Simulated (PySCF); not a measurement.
# SbCl (triplet): the SCF solver's settings

Aim: find out which solver settings change the answer for SbCl (triplet).

The runs use PySCF 2.14.0; method and basis as typed in the scripts.

2 further runs of the same task are left out: 1 for a known fault of the program, 1 that didn't finish.

## Step 1: The starting structure

SbCl (triplet): 2 atoms, charge 0, spin multiplicity 3.

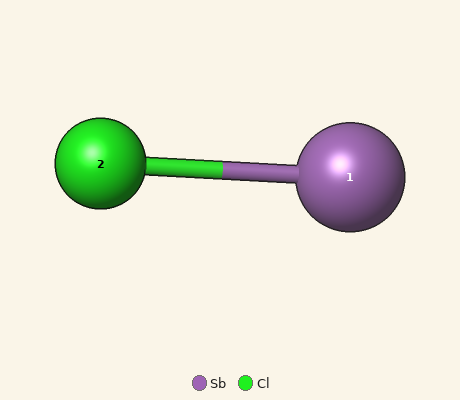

Start geometry, drawn with antimony purple, chlorine green; atoms are numbered from 1 in the order of the file.

## Step 2: The run that the others are compared with

The input, input.py:

```python
from pyscf import gto, scf, mp

mol = gto.M(
    atom='Sb 0 0 0; Cl 0 0 2.685',
    basis='lanl2dz',
    ecp={'Sb': 'lanl2dz', 'Cl': 'lanl2dz'},
    charge=0,
    spin=2,
    verbose=4,
)
mf = scf.UHF(mol)
mf.kernel()
mp.MP2(mf).kernel()
mf.dip_moment()
print('orbital energies (hartree):', [e[max(0, n-3):n+3].round(4) for e, n in zip(mf.mo_energy, mol.nelec)])
```

Launch:

```console
python input.py
```

Its log is not repeated here.

In short: E(SCF) = -19.973135 Eh, 12 cycles, E(MP2) − E(SCF) = -0.04808 Eh, ⟨S²⟩ = 2.059, μ = 5.17 D (of the SCF density).

The bond length is a typed value, not an optimised one. The triplet is typed in the script; nothing here shows that it is the ground state.

## Step 3: Level shift 0.3 hartree

Variant 1 changes level shift: none → 0.3 hartree.

Changes to input.py since step 2:

```diff
@@ -11,2 +11,3 @@
 mf = scf.UHF(mol)
+mf.level_shift = 0.3
 mf.kernel()
```

Launch:

```console
python input.py
```

The log of the run:

```text
PySCF version 2.14.0

[INPUT] verbose = 4
[INPUT] num. atoms = 2
[INPUT] num. electrons = 12
[INPUT] charge = 0
[INPUT] spin (= nelec alpha-beta = 2S) = 2
[INPUT] symmetry False subgroup None
[INPUT] Mole.unit = angstrom
[INPUT] Symbol           X                Y                Z      unit          X                Y                Z       unit  Magmom
[INPUT]  1 Sb     0.000000000000   0.000000000000   0.000000000000 AA    0.000000000000   0.000000000000   0.000000000000 Bohr   0.0
[INPUT]  2 Cl     0.000000000000   0.000000000000   2.685000000000 AA    0.000000000000   0.000000000000   5.073914644457 Bohr   0.0

nuclear repulsion = 6.89802695798883
number of shells = 8
number of NR pGTOs = 24
number of NR cGTOs = 16
basis = lanl2dz
ecp = {'Sb': 'lanl2dz', 'Cl': 'lanl2dz'}

******** <class 'pyscf.scf.uhf.UHF'> ********
method = UHF
initial guess = minao
damping factor = 0
level_shift factor = 0.3
DIIS = <class 'pyscf.scf.diis.CDIIS'>
diis_start_cycle = 1
diis_space = 8
diis_damp = 0
SCF conv_tol = 1e-09
SCF conv_tol_grad = None
SCF max_cycles = 50
direct_scf = True
direct_scf_tol = 1e-13
number electrons alpha = 7  beta = 5
Set gradient conv threshold to 3.16228e-05
init E= -12.089632899911
[... the frontier-level lines of each cycle are left out ...]

cycle= 1 E= -19.9244821679393  delta_E= -7.83  |g|= 0.469  |ddm|= 2.88
cycle= 2 E= -19.9686154975521  delta_E= -0.0441  |g|= 0.0455  |ddm|= 0.239
cycle= 3 E= -19.9709137988279  delta_E= -0.0023  |g|= 0.0214  |ddm|= 0.0551
cycle= 4 E= -19.9717979003073  delta_E= -0.000884  |g|= 0.013  |ddm|= 0.0349
cycle= 5 E= -19.9723012690419  delta_E= -0.000503  |g|= 0.00786  |ddm|= 0.0286
cycle= 6 E= -19.9725923997959  delta_E= -0.000291  |g|= 0.00535  |ddm|= 0.0221
cycle= 7 E= -19.9727602967828  delta_E= -0.000168  |g|= 0.0043  |ddm|= 0.0177
cycle= 8 E= -19.9729890843473  delta_E= -0.000229  |g|= 0.00326  |ddm|= 0.0354
cycle= 9 E= -19.9730753020647  delta_E= -8.62e-05  |g|= 0.00228  |ddm|= 0.0213
cycle= 10 E= -19.9731202669172  delta_E= -4.5e-05  |g|= 0.00159  |ddm|= 0.0194
cycle= 11 E= -19.9731313404204  delta_E= -1.11e-05  |g|= 0.000911  |ddm|= 0.00949
cycle= 12 E= -19.9731339810637  delta_E= -2.64e-06  |g|= 0.000424  |ddm|= 0.00441
cycle= 13 E= -19.9731345850341  delta_E= -6.04e-07  |g|= 0.00022  |ddm|= 0.00223
cycle= 14 E= -19.9731347040996  delta_E= -1.19e-07  |g|= 0.000106  |ddm|= 0.000923
cycle= 15 E= -19.9731347282707  delta_E= -2.42e-08  |g|= 4.55e-05  |ddm|= 0.00038
cycle= 16 E= -19.9731347329563  delta_E= -4.69e-09  |g|= 2.17e-05  |ddm|= 0.000169
cycle= 17 E= -19.973134733903  delta_E= -9.47e-10  |g|= 9.52e-06  |ddm|= 7.43e-05
Extra cycle  E= -19.9731347340429  delta_E= -1.4e-10  |g|= 4.49e-06  |ddm|= 2.23e-05
converged SCF energy = -19.9731347340429  <S^2> = 2.0585844  2S+1 = 3.0388053

******** <class 'pyscf.mp.ump2.UMP2'> ********
nocc = (np.int64(7), np.int64(5)), nmo = (16, 16)
E(UMP2) = -20.0212155970433  E_corr = -0.0480808630004062
E(SCS-UMP2) = -20.0225628904833  E_corr = -0.049428156440365
E_corr(same-spin) = -0.00954101441552592
E_corr(oppo-spin) = -0.0385398485848803
Dipole moment(X, Y, Z, Debye): -0.00000, -0.00000, -5.17413
orbital energies (hartree): [array([-0.4093, -0.3595, -0.3595, -0.0141,  0.3779,  0.3779]), array([-0.4284, -0.4246, -0.4246, -0.0061, -0.0061,  0.0264])]
```

Wall time 1 s (1 thread, shared host).

Result: E(SCF) = -19.973135 Eh (no change), 17 cycles, E(MP2) − E(SCF) = -0.04808 Eh, ⟨S²⟩ = 2.059, μ = 5.17 D (of the SCF density).

## Step 4: Initial guess 1e

Variant 2 changes initial guess: minao → 1e.

Changes to input.py since step 2:

```diff
@@ -11,2 +11,3 @@
 mf = scf.UHF(mol)
+mf.init_guess = '1e'
 mf.kernel()
```

Launch:

```console
python input.py
```

The log of the run:

```text
PySCF version 2.14.0

[INPUT] verbose = 4
[INPUT] num. atoms = 2
[INPUT] num. electrons = 12
[INPUT] charge = 0
[INPUT] spin (= nelec alpha-beta = 2S) = 2
[INPUT] symmetry False subgroup None
[INPUT] Mole.unit = angstrom
[INPUT] Symbol           X                Y                Z      unit          X                Y                Z       unit  Magmom
[INPUT]  1 Sb     0.000000000000   0.000000000000   0.000000000000 AA    0.000000000000   0.000000000000   0.000000000000 Bohr   0.0
[INPUT]  2 Cl     0.000000000000   0.000000000000   2.685000000000 AA    0.000000000000   0.000000000000   5.073914644457 Bohr   0.0

nuclear repulsion = 6.89802695798883
number of shells = 8
number of NR pGTOs = 24
number of NR cGTOs = 16
basis = lanl2dz
ecp = {'Sb': 'lanl2dz', 'Cl': 'lanl2dz'}

******** <class 'pyscf.scf.uhf.UHF'> ********
method = UHF
initial guess = 1e
damping factor = 0
level_shift factor = 0
DIIS = <class 'pyscf.scf.diis.CDIIS'>
diis_start_cycle = 1
diis_space = 8
diis_damp = 0
SCF conv_tol = 1e-09
SCF conv_tol_grad = None
SCF max_cycles = 50
direct_scf = True
direct_scf_tol = 1e-13
number electrons alpha = 7  beta = 5
Set gradient conv threshold to 3.16228e-05
Initial guess from hcore.
[... the frontier-level lines of each cycle are left out ...]

init E= -17.2397367398094
cycle= 1 E= -16.3607140014622  delta_E= 0.879  |g|= 1.46  |ddm|= 4.38
cycle= 2 E= -16.6217074855008  delta_E= -0.261  |g|= 1.71  |ddm|= 4.73
cycle= 3 E= -19.7299041924123  delta_E= -3.11  |g|= 0.525  |ddm|= 2.95
cycle= 4 E= -19.9254236737901  delta_E= -0.196  |g|= 0.183  |ddm|= 0.474
cycle= 5 E= -19.9698913627218  delta_E= -0.0445  |g|= 0.0461  |ddm|= 0.36
cycle= 6 E= -19.9717242076646  delta_E= -0.00183  |g|= 0.0123  |ddm|= 0.0625
cycle= 7 E= -19.9723213035789  delta_E= -0.000597  |g|= 0.00687  |ddm|= 0.0378
cycle= 8 E= -19.9726231764792  delta_E= -0.000302  |g|= 0.00517  |ddm|= 0.0273
cycle= 9 E= -19.9729242233755  delta_E= -0.000301  |g|= 0.00343  |ddm|= 0.0394
cycle= 10 E= -19.9731238549333  delta_E= -0.0002  |g|= 0.00106  |ddm|= 0.0542
cycle= 11 E= -19.9731336299321  delta_E= -9.77e-06  |g|= 0.000316  |ddm|= 0.0103
cycle= 12 E= -19.9731347147965  delta_E= -1.08e-06  |g|= 7.88e-05  |ddm|= 0.00465
cycle= 13 E= -19.9731347329791  delta_E= -1.82e-08  |g|= 2.12e-05  |ddm|= 0.000234
cycle= 14 E= -19.9731347340281  delta_E= -1.05e-09  |g|= 6.63e-06  |ddm|= 0.000113
cycle= 15 E= -19.9731347341188  delta_E= -9.08e-11  |g|= 7.12e-07  |ddm|= 1.87e-05
Extra cycle  E= -19.9731347341199  delta_E= -1.08e-12  |g|= 3.7e-07  |ddm|= 1.4e-06
converged SCF energy = -19.9731347341199  <S^2> = 2.058609  2S+1 = 3.0388215

******** <class 'pyscf.mp.ump2.UMP2'> ********
nocc = (np.int64(7), np.int64(5)), nmo = (16, 16)
E(UMP2) = -20.0212147449593  E_corr = -0.0480800108393656
E(SCS-UMP2) = -20.0225619806102  E_corr = -0.0494272464902471
E_corr(same-spin) = -0.00954088444268266
E_corr(oppo-spin) = -0.038539126396683
Dipole moment(X, Y, Z, Debye): -0.00000, -0.00000, -5.17396
orbital energies (hartree): [array([-0.4093, -0.3595, -0.3595, -0.0141,  0.3779,  0.3779]), array([-0.4284, -0.4246, -0.4246, -0.0061, -0.0061,  0.0264])]
```

Run time: 0.98 s. Hardware: 1 thread, shared host.

Outcome: E(SCF) = -19.973135 Eh (no change), 15 cycles, E(MP2) − E(SCF) = -0.04808 Eh, ⟨S²⟩ = 2.059, μ = 5.17 D (of the SCF density).

## Step 5: Second-order solver on

Variant 3 changes second-order solver: off → on.

Changes to input.py since step 2:

```diff
@@ -11,2 +11,3 @@
 mf = scf.UHF(mol)
+mf = mf.newton()
 mf.kernel()
```

Launch:

```console
python input.py
```

The log of the run:

```text
PySCF version 2.14.0

[INPUT] verbose = 4
[INPUT] num. atoms = 2
[INPUT] num. electrons = 12
[INPUT] charge = 0
[INPUT] spin (= nelec alpha-beta = 2S) = 2
[INPUT] symmetry False subgroup None
[INPUT] Mole.unit = angstrom
[INPUT] Symbol           X                Y                Z      unit          X                Y                Z       unit  Magmom
[INPUT]  1 Sb     0.000000000000   0.000000000000   0.000000000000 AA    0.000000000000   0.000000000000   0.000000000000 Bohr   0.0
[INPUT]  2 Cl     0.000000000000   0.000000000000   2.685000000000 AA    0.000000000000   0.000000000000   5.073914644457 Bohr   0.0

nuclear repulsion = 6.89802695798883
number of shells = 8
number of NR pGTOs = 24
number of NR cGTOs = 16
basis = lanl2dz
ecp = {'Sb': 'lanl2dz', 'Cl': 'lanl2dz'}

******** <class 'pyscf.soscf.newton_ah.SecondOrderUHF'> ********
method = SecondOrderUHF
initial guess = minao
damping factor = 0
level_shift factor = 0
DIIS = <class 'pyscf.scf.diis.CDIIS'>
diis_start_cycle = 1
diis_space = 8
diis_damp = 0
SCF conv_tol = 1e-09
SCF conv_tol_grad = None
SCF max_cycles = 50
direct_scf = True
direct_scf_tol = 1e-13
number electrons alpha = 7  beta = 5
******** <class 'pyscf.scf.uhf.UHF'> Newton solver flags ********
SCF tol = 1e-09
conv_tol_grad = None
max. SCF cycles = 50
direct_scf = True
direct_scf_tol = 1e-13
max_cycle_inner = 12
max_stepsize = 0.05
ah_start_tol = 1e+09
ah_level_shift = 0
ah_conv_tol = 1e-12
ah_lindep = 1e-14
ah_start_cycle = 1
ah_max_cycle = 40
ah_grad_trust_region = 2.5
kf_interval = 4
kf_trust_region = 5
canonicalization = True
Set conv_tol_grad to 3.16228e-05
[... the frontier-level lines of each cycle are left out ...]

Initial guess E= -19.8659218920081  |g|= 0.368797
macro= 0  E= -19.9720021581802  delta_E= -0.10608  |g|= 0.0754893  3 KF 10 JK
macro= 1  E= -19.9731347248198  delta_E= -0.00113257  |g|= 0.00019647  3 KF 12 JK
macro= 2  E= -19.9731347341112  delta_E= -9.2914e-09  |g|= 3.93717e-05  1 KF 6 JK
macro= 3  E= -19.9731347341112  delta_E= -7.10543e-15  |g|= 2.98454e-06  1 KF 2 JK
Canonicalize SCF orbitals
macro X = 4  E=-19.9731347341112  |g|= 2.98454e-06  total 9 KF 35 JK
converged SCF energy = -19.9731347341112  <S^2> = 2.0586061  2S+1 = 3.0388196

******** <class 'pyscf.mp.ump2.UMP2'> ********
nocc = (np.int64(7), np.int64(5)), nmo = (16, 16)
E(UMP2) = -20.0212147780335  E_corr = -0.0480800439222943
E(SCS-UMP2) = -20.0225620273449  E_corr = -0.0494272932337004
E_corr(same-spin) = -0.00954087631506093
E_corr(oppo-spin) = -0.0385391676072334
Dipole moment(X, Y, Z, Debye): -0.00000, -0.00000, -5.17395
orbital energies (hartree): [array([-0.4093, -0.3595, -0.3595, -0.0141,  0.3779,  0.3779]), array([-0.4284, -0.4246, -0.4246, -0.0061, -0.0061,  0.0264])]
```

Run time: 1.1 s. Hardware: 1 thread, shared host.

Outcome: E(SCF) = -19.973135 Eh (no change), 4 macro-iterations, E(MP2) − E(SCF) = -0.04808 Eh, ⟨S²⟩ = 2.059, μ = 5.17 D (of the SCF density).

## Step 6: Convergence threshold 1e-11 hartree

Variant 4 changes convergence threshold: default → 1e-11 hartree.

Changes to input.py since step 2:

```diff
@@ -11,2 +11,3 @@
 mf = scf.UHF(mol)
+mf.conv_tol = 1e-11
 mf.kernel()
```

Launch:

```console
python input.py
```

The log of the run:

```text
PySCF version 2.14.0

[INPUT] verbose = 4
[INPUT] num. atoms = 2
[INPUT] num. electrons = 12
[INPUT] charge = 0
[INPUT] spin (= nelec alpha-beta = 2S) = 2
[INPUT] symmetry False subgroup None
[INPUT] Mole.unit = angstrom
[INPUT] Symbol           X                Y                Z      unit          X                Y                Z       unit  Magmom
[INPUT]  1 Sb     0.000000000000   0.000000000000   0.000000000000 AA    0.000000000000   0.000000000000   0.000000000000 Bohr   0.0
[INPUT]  2 Cl     0.000000000000   0.000000000000   2.685000000000 AA    0.000000000000   0.000000000000   5.073914644457 Bohr   0.0

nuclear repulsion = 6.89802695798883
number of shells = 8
number of NR pGTOs = 24
number of NR cGTOs = 16
basis = lanl2dz
ecp = {'Sb': 'lanl2dz', 'Cl': 'lanl2dz'}

******** <class 'pyscf.scf.uhf.UHF'> ********
method = UHF
initial guess = minao
damping factor = 0
level_shift factor = 0
DIIS = <class 'pyscf.scf.diis.CDIIS'>
diis_start_cycle = 1
diis_space = 8
diis_damp = 0
SCF conv_tol = 1e-11
SCF conv_tol_grad = None
SCF max_cycles = 50
direct_scf = True
direct_scf_tol = 1e-13
number electrons alpha = 7  beta = 5
Set gradient conv threshold to 3.16228e-06
init E= -12.089632899911
[... the frontier-level lines of each cycle are left out ...]

cycle= 1 E= -19.8659218920081  delta_E= -7.78  |g|= 0.369  |ddm|= 3.13
cycle= 2 E= -19.9522750342665  delta_E= -0.0864  |g|= 0.151  |ddm|= 0.532
cycle= 3 E= -19.9692659528862  delta_E= -0.017  |g|= 0.0294  |ddm|= 0.19
cycle= 4 E= -19.9717469855426  delta_E= -0.00248  |g|= 0.0131  |ddm|= 0.0766
cycle= 5 E= -19.9724722782183  delta_E= -0.000725  |g|= 0.00675  |ddm|= 0.0442
cycle= 6 E= -19.9727538118008  delta_E= -0.000282  |g|= 0.00448  |ddm|= 0.0285
cycle= 7 E= -19.9729862356918  delta_E= -0.000232  |g|= 0.00293  |ddm|= 0.0356
cycle= 8 E= -19.9731320234007  delta_E= -0.000146  |g|= 0.000638  |ddm|= 0.0521
cycle= 9 E= -19.9731342532981  delta_E= -2.23e-06  |g|= 0.000288  |ddm|= 0.00359
cycle= 10 E= -19.9731347227029  delta_E= -4.69e-07  |g|= 6.76e-05  |ddm|= 0.00273
cycle= 11 E= -19.9731347339814  delta_E= -1.13e-08  |g|= 8.03e-06  |ddm|= 0.000231
cycle= 12 E= -19.9731347341118  delta_E= -1.3e-10  |g|= 2.03e-06  |ddm|= 2.33e-05
cycle= 13 E= -19.9731347341215  delta_E= -9.66e-12  |g|= 3.33e-07  |ddm|= 8.1e-06
Extra cycle  E= -19.9731347341216  delta_E= -1.56e-13  |g|= 1.49e-07  |ddm|= 5.96e-07
converged SCF energy = -19.9731347341216  <S^2> = 2.0586065  2S+1 = 3.0388198

******** <class 'pyscf.mp.ump2.UMP2'> ********
nocc = (np.int64(7), np.int64(5)), nmo = (16, 16)
E(UMP2) = -20.021214832011  E_corr = -0.048080097889362
E(SCS-UMP2) = -20.0225620748306  E_corr = -0.0494273407089697
E_corr(same-spin) = -0.00954089625953617
E_corr(oppo-spin) = -0.0385392016298258
Dipole moment(X, Y, Z, Debye): -0.00000, -0.00000, -5.17398
orbital energies (hartree): [array([-0.4093, -0.3595, -0.3595, -0.0141,  0.3779,  0.3779]), array([-0.4284, -0.4246, -0.4246, -0.0061, -0.0061,  0.0264])]
```

Wall time 1 s (1 thread, shared host).

Result: E(SCF) = -19.973135 Eh (no change), 13 cycles, E(MP2) − E(SCF) = -0.04808 Eh, ⟨S²⟩ = 2.059, μ = 5.17 D (of the SCF density).

## Step 7: Side by side

```
                                run  E(SCF) (hartree)  from base (eV)   cycles  gap, α spin (eV)  SCF dipole (D)              after the SCF
                               base        -19.973135               0       12              9.40            5.17  MP2 correlation -1.308 eV
            level shift 0.3 hartree        -19.973135          0.0000       17              9.40            5.17  MP2 correlation -1.308 eV
                   initial guess 1e        -19.973135          0.0000       15              9.40            5.17  MP2 correlation -1.308 eV
             second-order solver on        -19.973135          0.0000  4 macro              9.40            5.17  MP2 correlation -1.308 eV
convergence threshold 1e-11 hartree        -19.973135          0.0000       13              9.40            5.17  MP2 correlation -1.308 eV
```

Wall time on 1 thread, shared host, start-up included: base 1.1 s; level shift 0.3 hartree 1 s; initial guess 1e 0.98 s; second-order solver on 1.1 s; convergence threshold 1e-11 hartree 1 s.

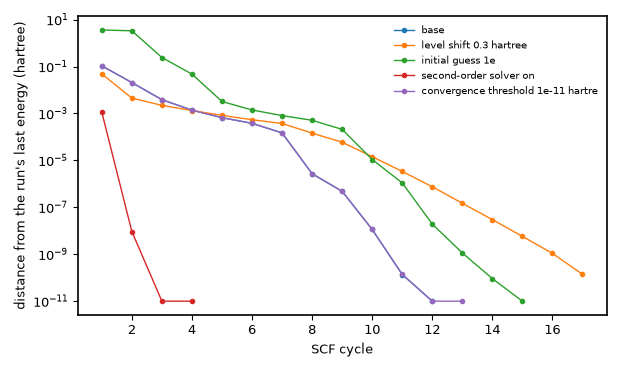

Convergence of the SCF energy, run by run.

No change of the SCF energy comes from level shift 0.3 hartree or initial guess 1e or second-order solver on or convergence threshold 1e-11 hartree. The base needs 12 cycles and the run with level shift 0.3 hartree needs 17.
